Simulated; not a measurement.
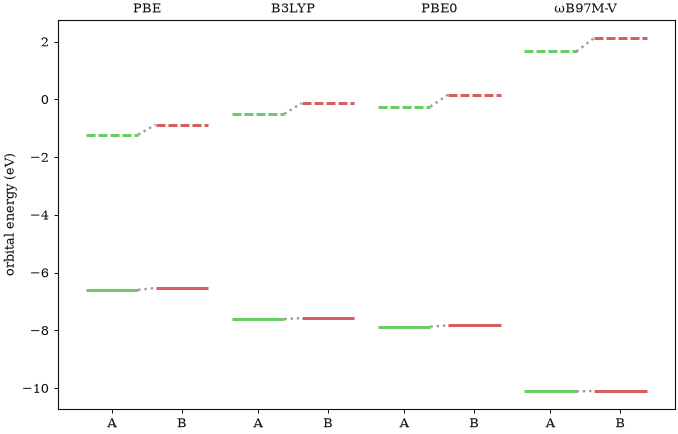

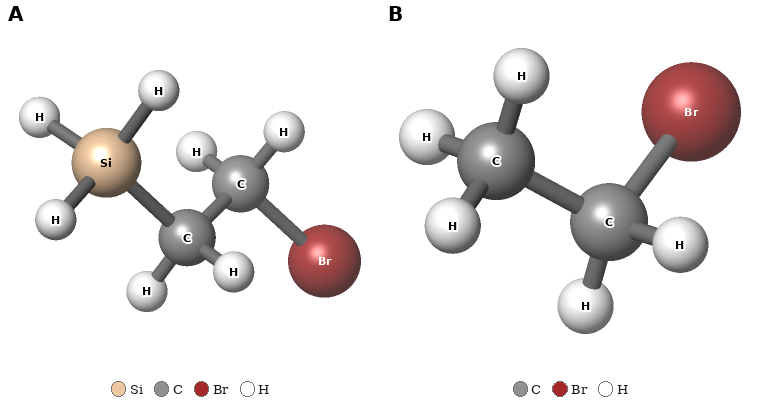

One change: A, C₂H₇BrSi (SMILES [SiH3]CCBr), becomes B, C₂H₅Br (SMILES CCBr). SiH₃ on C is replaced by H. HOMO (solid) and LUMO (dashed) computed in def2-TZVPP at PBE0-D4/def2-TZVP geometries, both minima by their frequencies, gas phase. Empty levels above zero depend strongly on the basis.

### What does the change do to HOMO and LUMO?

PBE: the HOMO rises by 0.06 eV, the LUMO rises by 0.35 eV, and the separation goes from 5.37 to 5.66 eV. B3LYP: the HOMO rises by 0.03 eV, the LUMO rises by 0.37 eV, and the separation goes from 7.10 to 7.44 eV. PBE0: the HOMO rises by 0.04 eV, the LUMO rises by 0.41 eV, and the separation goes from 7.62 to 7.99 eV. ωB97M-V: the HOMO hardly moves, the LUMO rises by 0.47 eV, and the separation goes from 11.77 to 12.23 eV.

### Do the functionals agree on the effect?

They agree on the direction for both levels; the HOMO shift lies between 0.01 and 0.06 eV and the LUMO shift between 0.35 and 0.47 eV, while the separations themselves differ by up to 6.6 eV between functionals.

Note: one conformer of each flexible molecule.
